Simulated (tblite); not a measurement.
**C₇H₁₅FSi: geometry relaxation (part 1 of 2)**

The run: geometry relaxation of C₇H₁₅FSi. Method and program: GFN2-xTB geometry optimisation, gas phase (tblite 0.8.0).

It belongs to a series of runs on one base structure; here: Si replaced by C.

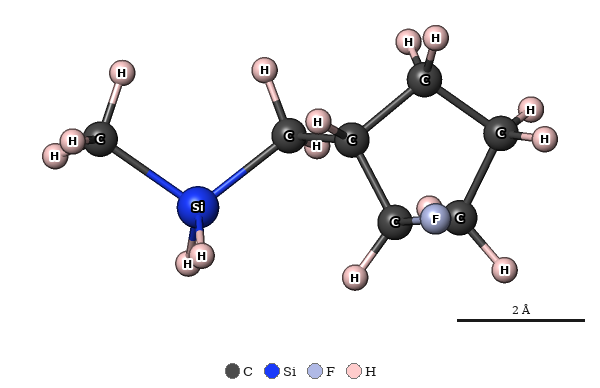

**Figure 1.** The structure as given in the input (ball-and-stick view, seen on its broad side). Bond lengths as drawn: C–C 1.49 to 1.53 Å, C–F 1.39 Å, C–H 1.08 to 1.12 Å, C–Si 1.85 to 1.89 Å and H–Si 1.45 to 1.47 Å.

**Summary**

- outcome: converged
- total energy: −792.2223 eV
- hardware: 1 CPU thread, shared host
- wall time: 1.3 s
- peak memory: 0.18 GiB

**Input file**
```
{"job": {"kind": "relax", "xc": "GFN2-xTB", "basis": "xTB"}, "charge": 0, "multiplicity": 1}
C      3.637700    -0.210300     0.079500
Si     2.097500     0.699300    -0.535600
C      0.691900    -0.507200    -0.472900
C     -0.415400    -0.073200     0.439100
C     -1.526500    -1.113700     0.432000
C     -2.703000    -0.492800    -0.295600
C     -2.019800     0.642000    -1.063800
C     -1.121800     1.175700     0.052700
F     -1.890400     1.549000     1.145500
H      3.314500    -1.268300     0.265700
H      4.428700    -0.222000    -0.683500
H      3.962700     0.220500     1.049700
H      2.366600     1.112400    -1.899900
H      1.903600     1.870200     0.324500
H      1.086100    -1.461200    -0.068500
H      0.355800    -0.740900    -1.490300
H      0.012800     0.026300     1.467900
H     -1.792100    -1.417900     1.448000
H     -1.176000    -1.992600    -0.153700
H     -3.077300    -1.198800    -1.032300
H     -3.484200    -0.121400     0.393800
H     -1.437700     0.163500    -1.872800
H     -2.734200     1.389700    -1.419800
H     -0.491000     1.991400    -0.268400
```

The first line tells a small driver script what to run in tblite; the rest is the geometry in Å.

Launch command:
```bash
OMP_NUM_THREADS=1 python <driver script> task.json out
```

**Output**
```
step      E/eV     max force
  0    -791.45546    1.830
  1    -791.63033    0.872
  2    -791.72940    0.589
  3    -791.79666    0.518
  4    -791.84270    0.431
  5    -791.87476    0.368
  6    -791.89703    0.298
  7    -791.91478    0.276
  8    -791.92971    0.340
  9    -791.94276    0.262
 10    -791.95443    0.274
 11    -791.96503    0.236
 12    -791.97453    0.220
 13    -791.98232    0.194
 14    -791.98835    0.171
 15    -791.99398    0.158
 16    -792.00035    0.181
 17    -792.00733    0.206
 18    -792.01394    0.166
 19    -792.01945    0.167
 20    -792.02411    0.136
 21    -792.02860    0.159
 22    -792.03281    0.124
 23    -792.03610    0.114
 24    -792.03861    0.105
 25    -792.04071    0.091
 26    -792.04252    0.086
 27    -792.04405    0.076
 28    -792.04546    0.072
 29    -792.04682    0.083
 30    -792.04802    0.088
 31    -792.04895    0.055
 32    -792.04971    0.053
 33    -792.05049    0.074
 34    -792.05133    0.071
 35    -792.05217    0.059
 36    -792.05290    0.056
 37    -792.05350    0.049
 38    -792.05398    0.049
 39    -792.05441    0.046
 40    -792.05486    0.051
 41    -792.05532    0.042
 42    -792.05576    0.046
 43    -792.05615    0.042
 44    -792.05653    0.038
 45    -792.05697    0.042
 46    -792.05747    0.048
 47    -792.05792    0.046
 48    -792.05833    0.052
 49    -792.05881    0.054
 50    -792.05949    0.064
 51    -792.06046    0.079
 52    -792.06168    0.086
 53    -792.06307    0.080
 54    -792.06466    0.083
 55    -792.06660    0.093
 56    -792.06886    0.116
 57    -792.07109    0.116
 58    -792.07342    0.103
 59    -792.07663    0.128
 60    -792.08041    0.163
 61    -792.08051    0.191
 62    -792.08739    0.188
 63    -792.09011    0.152
 64    -792.09364    0.108
 65    -792.09713    0.146
 66    -792.10242    0.144
 67    -792.10667    0.170
 68    -792.11355    0.205
 69    -792.12044    0.196
 70    -792.12969    0.201
 71    -792.13556    0.195
 72    -792.13447    0.359
 73    -792.14441    0.128
 74    -792.14715    0.148
 75    -792.15094    0.111
 76    -792.15605    0.121
 77    -792.15880    0.143
 78    -792.16120    0.112
 79    -792.16306    0.085
 80    -792.16448    0.088
 81    -792.16587    0.145
 82    -792.16718    0.093
 83    -792.16896    0.089
 84    -792.16997    0.087
 85    -792.17187    0.103
 86    -792.17318    0.074
 87    -792.17403    0.061
 88    -792.17481    0.048
 89    -792.17560    0.056
 90    -792.17638    0.058
 91    -792.17719    0.063
 92    -792.17817    0.061
 93    -792.17938    0.074
 94    -792.18050    0.073
 95    -792.18153    0.073
 96    -792.18260    0.081
 97    -792.18386    0.096
 98    -792.18570    0.119
 99    -792.18760    0.094
100    -792.19019    0.113
101    -792.19297    0.115
102    -792.19624    0.107
103    -792.19905    0.148
104    -792.20230    0.156
105    -792.20502    0.145
106    -792.20780    0.118
107    -792.20908    0.102
108    -792.21043    0.077
109    -792.21160    0.074
110    -792.21292    0.091
111    -792.21388    0.070
112    -792.21448    0.063
113    -792.21482    0.073
114    -792.21536    0.042
115    -792.21576    0.038
116    -792.21618    0.045
117    -792.21664    0.043
118    -792.21694    0.033
119    -792.21714    0.030
120    -792.21733    0.030
121    -792.21758    0.036
122    -792.21788    0.036
123    -792.21817    0.030
124    -792.21838    0.033
125    -792.21854    0.030
126    -792.21870    0.025
127    -792.21884    0.019
128    -792.21897    0.020
129    -792.21909    0.023
130    -792.21923    0.024
131    -792.21939    0.026
132    -792.21958    0.030
133    -792.21980    0.029
134    -792.22007    0.036
135    -792.22039    0.037
136    -792.22072    0.031
137    -792.22104    0.043
138    -792.22133    0.033
139    -792.22158    0.045
140    -792.22174    0.022
141    -792.22185    0.020
142    -792.22192    0.017
143    -792.22197    0.016
144    -792.22203    0.014
145    -792.22208    0.015
146    -792.22213    0.014
147    -792.22219    0.013
148    -792.22223    0.013
149    -792.22225    0.012
150    -792.22228    0.011
151    -792.22230    0.009
```

**Trajectory as extended XYZ (Å, eV, eV/Å), 9 of the 152 frames kept, from step=0 to step=151**
```
24
Properties=species:S:1:pos:R:3:forces:R:3 step=0 energy=-791.45546
C     3.6377   -0.2103    0.0795   -0.2260  -0.7850   0.4820
Si    2.0975    0.6993   -0.5356    1.1130   0.8770   0.0500
C     0.6919   -0.5072   -0.4729    0.3290  -0.9800  -0.2780
C    -0.4154   -0.0732    0.4391    0.7020  -0.7230   1.5280
C    -1.5265   -1.1137    0.4320   -0.0290  -1.2240   0.2340
C    -2.7030   -0.4928   -0.2956   -0.3010  -0.0010  -0.5790
C    -2.0198    0.6420   -1.0638   -0.7840   0.2570   0.3890
C    -1.1218    1.1757    0.0527   -0.3620  -0.0350  -0.8400
F    -1.8904    1.5490    1.1455    0.1330   0.5610  -0.3680
H     3.3145   -1.2683    0.2657    0.6920   0.8150  -0.0500
H     4.4287   -0.2220   -0.6835   -0.1850   0.0670   0.7100
H     3.9627    0.2205    1.0497    0.1680  -0.4350  -0.8690
H     2.3666    1.1124   -1.8999   -0.0960   0.2200  -0.3610
H     1.9036    1.8702    0.3245   -0.0950   0.0480  -0.0460
H     1.0861   -1.4612   -0.0685   -0.2480   0.3000  -0.2080
H     0.3558   -0.7409   -1.4903   -0.1740   0.0660   0.2630
H     0.0128    0.0263    1.4679   -0.2380   0.0360  -0.5680
H    -1.7921   -1.4179    1.4480    0.0220  -0.1520  -0.1940
H    -1.1760   -1.9926   -0.1537   -0.2640   0.2780   0.6360
H    -3.0773   -1.1988   -1.0323   -0.6440  -0.0770   0.2560
H    -3.4842   -0.1214    0.3938    0.3620  -0.2630  -0.5120
H    -1.4377    0.1635   -1.8728   -0.2540   0.8230   0.3140
H    -2.7342    1.3897   -1.4198    0.2310  -0.1500  -0.2000
H    -0.4910    1.9914   -0.2684    0.1490   0.4790   0.2110
24
Properties=species:S:1:pos:R:3:forces:R:3 step=19 energy=-792.01945
C     3.7340   -0.2311    0.1022   -0.0150   0.0900  -0.0180
Si    2.1926    0.7127   -0.5113    0.0080  -0.0550   0.0010
C     0.7180   -0.5178   -0.4283    0.0630   0.0740  -0.0270
C    -0.4475   -0.1338    0.4840    0.0440   0.0470  -0.0850
C    -1.5733   -1.1912    0.4386    0.0060   0.0570  -0.0140
C    -2.7312   -0.5582   -0.3500   -0.0160   0.0150   0.0050
C    -2.1323    0.6628   -1.0435    0.0320   0.0370   0.0480
C    -1.1172    1.1486   -0.0182    0.0440  -0.0350   0.0420
F    -1.7849    1.7631    1.0304    0.0640   0.0510  -0.0740
H     3.5165   -1.2798    0.2915    0.0350   0.0570   0.0060
H     4.5544   -0.1908   -0.6074   -0.0540   0.0160  -0.0640
H     4.1056    0.2050    1.0238   -0.0060  -0.0390   0.0680
H     2.3571    1.1698   -1.9094   -0.0130  -0.0780   0.1470
H     1.9667    1.9151    0.3118    0.0290  -0.1380  -0.0200
H     1.0802   -1.4968   -0.1051    0.0100   0.0370  -0.0240
H     0.3236   -0.6526   -1.4375    0.0230  -0.0600   0.0220
H    -0.0865    0.0031    1.5067    0.0070   0.0650  -0.0490
H    -1.9046   -1.4461    1.4438    0.0390  -0.0720   0.0050
H    -1.2150   -2.0989   -0.0465   -0.0260  -0.0150   0.0210
H    -3.1829   -1.2509   -1.0569   -0.0480  -0.0160   0.0330
H    -3.4908   -0.2063    0.3470   -0.0980  -0.0930  -0.0250
H    -1.6092    0.3865   -1.9602   -0.0610   0.0680   0.0310
H    -2.8822    1.4203   -1.2641    0.0350   0.0150  -0.0430
H    -0.4028    1.8868   -0.4004   -0.1000  -0.0300   0.0150
24
Properties=species:S:1:pos:R:3:forces:R:3 step=38 energy=-792.05398
C     3.7968   -0.2189    0.1196   -0.0160  -0.0110   0.0000
Si    2.2141    0.6678   -0.4573   -0.0490  -0.0030  -0.0010
C     0.7265   -0.5404   -0.4282    0.0060  -0.0180   0.0030
C    -0.4557   -0.1195    0.4459    0.0210  -0.0050  -0.0090
C    -1.5821   -1.1792    0.4247    0.0300   0.0050   0.0200
C    -2.7652   -0.5693   -0.3451   -0.0010   0.0010   0.0090
C    -2.2131    0.6883   -1.0160   -0.0110  -0.0040  -0.0180
C    -1.1154    1.1607   -0.0733   -0.0150  -0.0110  -0.0200
F    -1.6708    1.8612    0.9848   -0.0160  -0.0010  -0.0130
H     3.6410   -1.2812    0.2845   -0.0160  -0.0080  -0.0140
H     4.5853   -0.1186   -0.6195    0.0140   0.0120   0.0190
H     4.1681    0.2010    1.0497    0.0060   0.0040  -0.0130
H     2.3757    1.1363   -1.8430    0.0080   0.0270   0.0140
H     1.9638    1.8281    0.4067    0.0090  -0.0210   0.0020
H     1.0616   -1.5177   -0.0729    0.0150   0.0140  -0.0040
H     0.3606   -0.6976   -1.4453    0.0230   0.0080   0.0180
H    -0.1008    0.0504    1.4665   -0.0270   0.0090  -0.0350
H    -1.8835   -1.4410    1.4381    0.0070  -0.0190   0.0020
H    -1.2297   -2.0894   -0.0622   -0.0100   0.0200   0.0090
H    -3.1793   -1.2639   -1.0744   -0.0100  -0.0060   0.0080
H    -3.5604   -0.2928    0.3464    0.0020   0.0140   0.0210
H    -1.7613    0.4530   -1.9790    0.0010  -0.0060  -0.0230
H    -2.9773    1.4489   -1.1652    0.0210   0.0280   0.0150
H    -0.4108    1.8535   -0.5447    0.0090  -0.0270   0.0080
24
Properties=species:S:1:pos:R:3:forces:R:3 step=57 energy=-792.07109
C     3.8106   -0.2271    0.1174    0.0240   0.0040  -0.0140
Si    2.2173    0.6944   -0.3625   -0.0200   0.0100   0.0140
C     0.7706   -0.5616   -0.4204    0.0260  -0.0160   0.0100
C    -0.4544   -0.1224    0.3797    0.0330  -0.0190   0.0040
C    -1.5811   -1.1808    0.3924    0.0640  -0.0420   0.0180
C    -2.8107   -0.5458   -0.2732    0.0260  -0.0220   0.0570
C    -2.2777    0.6575   -1.0492   -0.0080  -0.0060   0.0350
C    -1.0949    1.1357   -0.2156   -0.0140   0.0060   0.0340
F    -1.5555    1.9425    0.8111   -0.0510   0.0560   0.0350
H     3.6705   -1.3045    0.1451    0.0330   0.0270  -0.0200
H     4.6086   -0.0143   -0.5859    0.0180  -0.0270  -0.0220
H     4.1632    0.0840    1.0964   -0.0170  -0.0250   0.0070
H     2.3573    1.3491   -1.6717   -0.0040  -0.0210  -0.0120
H     1.9668    1.7294    0.6472   -0.0380   0.0080  -0.0050
H     1.1278   -1.5057   -0.0022   -0.0910  -0.0320  -0.0170
H     0.4614   -0.7733   -1.4468    0.0600   0.0410   0.0260
H    -0.1247    0.0949    1.3998   -0.0970   0.0610  -0.0180
H    -1.8121   -1.4868    1.4121   -0.0010  -0.0180  -0.0070
H    -1.2629   -2.0705   -0.1505    0.0120   0.0000  -0.0580
H    -3.3368   -1.2519   -0.9149    0.0010   0.0330   0.0070
H    -3.5047   -0.1962    0.4908   -0.0150  -0.0020   0.0150
H    -1.9367    0.3744   -2.0439    0.0600  -0.0270   0.0080
H    -3.0278    1.4394   -1.1448    0.0030   0.0580  -0.0510
H    -0.3860    1.7594   -0.7693   -0.0030  -0.0450  -0.0440
```

Hardware used: one thread of Arm Neoverse V2. The machine was shared with other jobs.
